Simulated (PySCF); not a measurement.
## Electronic structure of C$_{4}$H$_{13}$GaO$_{2}$Si (SMILES [SiH3][O][GaH2-][O+]1CCCC1) in real space

```yaml
atoms:
  - { symbol: Si, position_ang: [2.6207, -0.7785, -0.6861] }
  - { symbol: O, position_ang: [1.7694, -0.2710, 0.6168] }
  - { symbol: Ga, position_ang: [1.1911, 1.2919, 1.3753] }
  - { symbol: O, position_ang: [-0.8184, 0.9865, 0.8581] }
  - { symbol: C, position_ang: [-1.4160, -0.2400, 1.2976] }
  - { symbol: C, position_ang: [-1.3036, -1.1850, 0.1053] }
  - { symbol: C, position_ang: [-1.1966, -0.2436, -1.1119] }
  - { symbol: C, position_ang: [-1.2200, 1.1584, -0.5056] }
  - { symbol: H, position_ang: [1.9521, -1.9792, -1.2914] }
  - { symbol: H, position_ang: [4.0215, -1.1730, -0.3338] }
  - { symbol: H, position_ang: [2.6978, 0.2714, -1.7600] }
  - { symbol: H, position_ang: [1.0685, 1.1828, 2.9328] }
  - { symbol: H, position_ang: [1.4842, 2.5688, 0.5056] }
  - { symbol: H, position_ang: [-0.8777, -0.5696, 2.1953] }
  - { symbol: H, position_ang: [-2.4647, -0.0270, 1.5659] }
  - { symbol: H, position_ang: [-2.1683, -1.8605, 0.0479] }
  - { symbol: H, position_ang: [-0.3927, -1.7905, 0.1955] }
  - { symbol: H, position_ang: [-2.0184, -0.3773, -1.8291] }
  - { symbol: H, position_ang: [-0.2563, -0.4193, -1.6522] }
  - { symbol: H, position_ang: [-0.5290, 1.8751, -0.9679] }
  - { symbol: H, position_ang: [-2.2346, 1.5912, -0.5057] }
```

Geometry: PBE0-D3(BJ)/def2-SVP.

The calculation used PySCF, CAM-B3LYP/def2-SVPD, SCF density, gas phase.

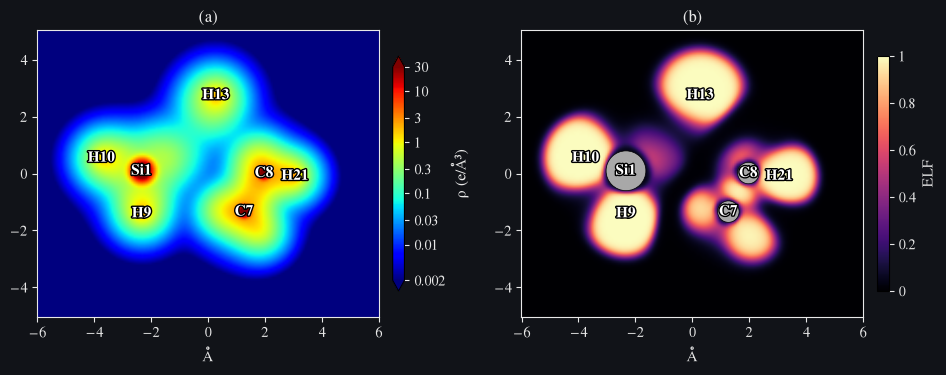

Figure 1. (a) total electron density; (b) electron localisation function on the plane of atoms C7, C8 and H21. Grey discs cover the atomic cores in the ELF map.

Question: What does the map show?

Answer:
- Atoms in the plane: Si, C and H.
- C–C (1.53 Å): the density is about 1.7 e/Å³ at the midpoint; the ELF peaks at about 0.95 between the atoms (a covalent bond).
- C–H (1.10 Å): the density is about 2 e/Å³ at the midpoint; the ELF climbs to about 1 towards the hydrogen, as it does in any bond to H; a covalent bond by its length.
- Si–H (1.50 Å): ρ is about 0.77 e/Å³ halfway; the ELF climbs to about 1 towards the hydrogen.

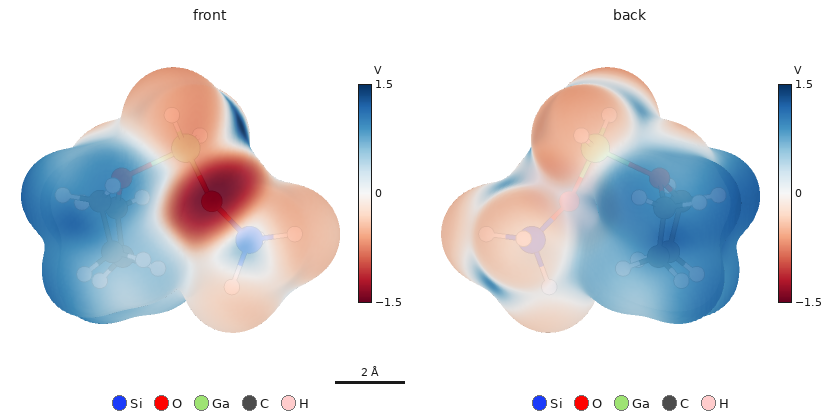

Figure 2. The molecular electrostatic potential painted on the density surface at 0.002 e/bohr³, seen from the front and from behind; red is negative and blue positive.

Question: Where is the surface potential most negative and most positive?

Answer: The most negative region (about −1.4 V) lies over O2, the most positive (about +1.3 V) over the C and Ga atoms. O2 is a likely acceptor of a hydrogen bond.

Question: What dipole moment does the calculation give?

Answer: Its dipole moment is 4.40 D.

The TDDFT CAM-B3LYP/def2-SVPD run behind this (21 atoms in its input) took 10 min of wall time on one thread of Arm Neoverse V2, with a peak memory of 1.6 GiB. The host was shared with other jobs.
